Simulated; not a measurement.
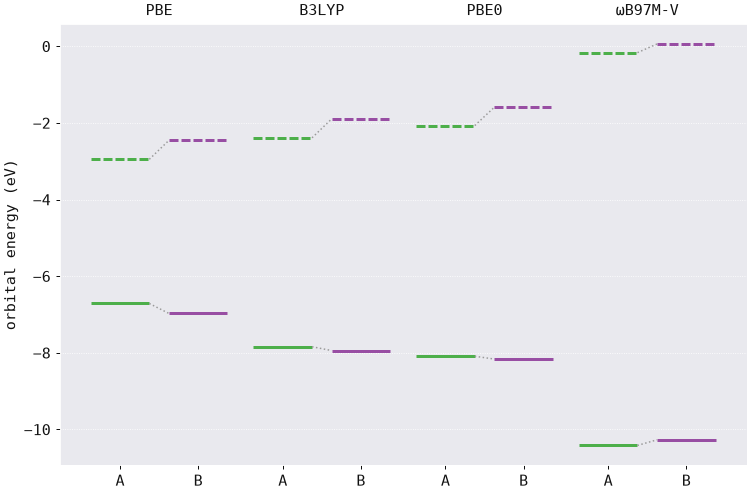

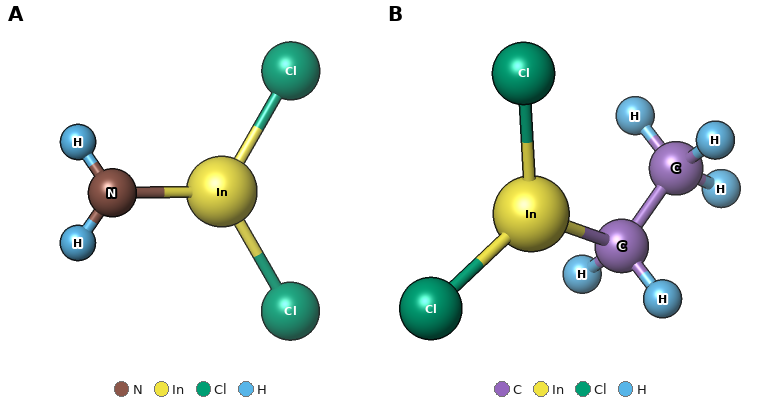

One change: A, InNH₂Cl₂ (SMILES [NH2][In]([Cl])[Cl]), becomes B, C₂H₅Cl₂In (SMILES C[CH2][In]([Cl])[Cl]). NH₂ on In is replaced by C₂H₅. HOMO (solid) and LUMO (dashed) computed in def2-TZVPP at PBE0-D4/def2-TZVP geometries, both minima by their frequencies, gas phase. Empty levels above zero depend strongly on the basis.

What does the change do to HOMO and LUMO?

Answer. PBE: the HOMO falls by 0.26 eV, the LUMO rises by 0.49 eV, and the separation goes from 3.76 to 4.51 eV. B3LYP: the HOMO falls by 0.10 eV, the LUMO rises by 0.49 eV, and the separation goes from 5.45 to 6.04 eV. PBE0: the HOMO falls by 0.07 eV, the LUMO rises by 0.48 eV, and the separation goes from 6.02 to 6.57 eV. ωB97M-V: the HOMO rises by 0.15 eV, the LUMO rises by 0.23 eV, and the separation goes from 10.25 to 10.33 eV.

Do the functionals agree on the effect?

Answer. Not on every direction; the HOMO shift lies between −0.26 and 0.15 eV and the LUMO shift between 0.23 and 0.49 eV, while the separations themselves differ by up to 6.5 eV between functionals.

Note: core potentials past krypton; spin-orbit coupling is left out, and with In it can shift these values; one conformer of each flexible molecule.
